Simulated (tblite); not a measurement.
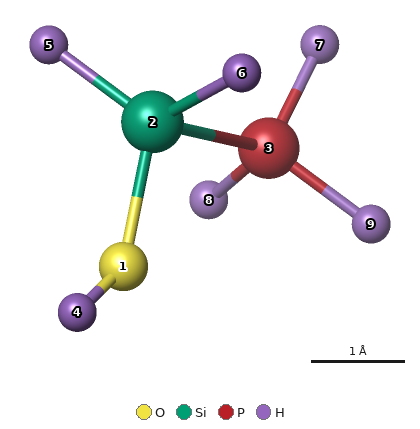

*The structure (ball-and-stick view, seen at a tilt; atoms are numbered from 1 in the order of the input).*

**Polarizability calculation of SiPH6O (charge +1)**

The run: polarizability calculation of SiPH6O, charge +1. Method and program: GFN2-xTB, R-SCC (tblite 0.8.0).

The geometry comes from this level: GFN2-xTB.

### Input file (run.py)
```python
import json
import numpy as np
from tblite.interface import Calculator
from tblite.library import ffi
from tblite.interface import symbols_to_numbers

symbols = list(map(str, np.loadtxt("start.xyz", skiprows=2, usecols=0, dtype=str, ndmin=1)))
numbers = np.array(symbols_to_numbers(symbols))
positions = np.loadtxt("start.xyz", skiprows=2, usecols=(1, 2, 3), ndmin=2) / 0.5291772

def dipole(field):
    calc = Calculator("GFN2-xTB", numbers, positions, charge=1, uhf=0)
    calc.set("verbosity", 0)
    calc.set("accuracy", 0.01)
    calc.add("electric-field", ffi.new("double[3]", list(field)))
    return calc.singlepoint()

F = 0.001  # field step, atomic units
wfn = dipole([0.0, 0.0, 0.0])
alpha = np.array([(dipole(F * v).get('dipole') - dipole(-F * v).get('dipole')) / (2 * F) for v in np.eye(3)])
print(f"E = {wfn.get('energy'):.8f} Eh")
print("polarizability tensor (bohr^3)")
for row in alpha:
    print("".join(f"{v:12.4f}" for v in row))
w = np.linalg.eigvalsh((alpha + alpha.T) / 2)
print("principal values", np.round(w, 3), " isotropic %.3f" % w.mean())
out = {k: np.asarray(wfn.get(k)).tolist() for k in ("energy", "gradient", "charges", "dipole", "orbital-energies", "orbital-occupations")}
out.update(symbols=symbols, positions=(positions * 0.529177210903).tolist(), alpha=alpha.tolist())
json.dump(out, open("results.json", "w"))
```

### File start.xyz
```
9

O     -1.551660     0.396020    -0.720710
Si    -0.021770     0.852570    -0.711480
P      0.603210    -0.810860     0.824280
H     -2.312880     0.732730    -1.191470
H      0.738810     0.522460    -1.907270
H      0.255560     2.096390    -0.008780
H      1.921990    -0.870350     1.212900
H      0.389260    -2.118990     0.451780
H     -0.022530    -0.799960     2.050760
```

Hardware: 1 thread of Intel Xeon @ 2.70GHz, 189 GiB of memory available, shared host.

Launch command:
```bash
python run.py
```

### The program's output
```
E = -10.99517204 Eh
polarizability tensor (bohr^3)
     49.9059     -4.1085      4.8768
     -4.1085     53.5109     -8.8790
      4.8769     -8.8790     52.6380
principal values [44.05  47.319 64.687]  isotropic 52.018
```

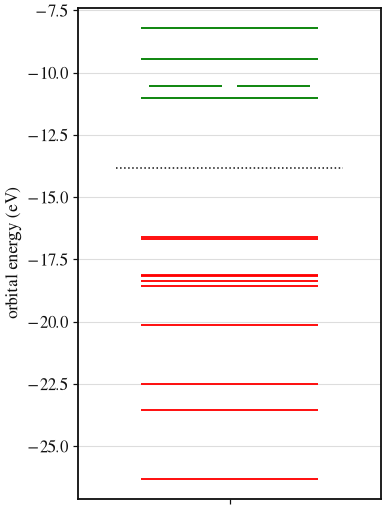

*Orbital energies near the frontier; the dotted line parts filled from empty levels, and levels within 0.02 eV of each other stand side by side.*

Highest filled −16.59 eV, lowest empty −11.03 eV, 5.56 eV apart.

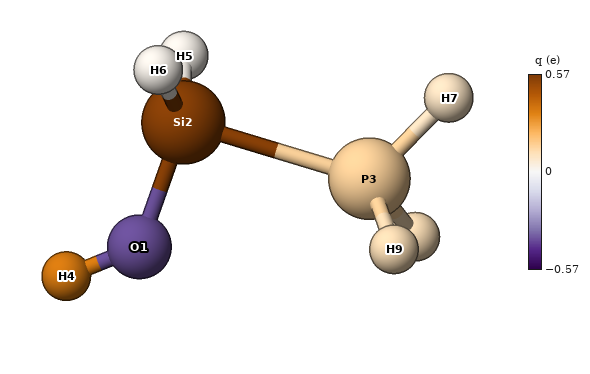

*Mulliken charges, as the colour of each atom (ball-and-stick view, seen on its broad side; atoms are numbered from 1 in the order of the input).*

By element: O −0.39, Si +0.54, P +0.15 and H +0.02 to +0.36 e.

### Results in brief

| quantity | value |
| --- | --- |
| outcome | converged |
| total energy | −10.995172 hartree |
| basis functions | 28 |
| largest force | 0.012 eV/Å |
| HOMO | −16.59 eV |
| LUMO | −11.03 eV |
| peak memory | 0.067 GiB |

The tblite run behind this (9 atoms in its input) took 0.25 s of wall time on one thread of Intel Xeon at 2.7 GHz. The machine was shared with other jobs.
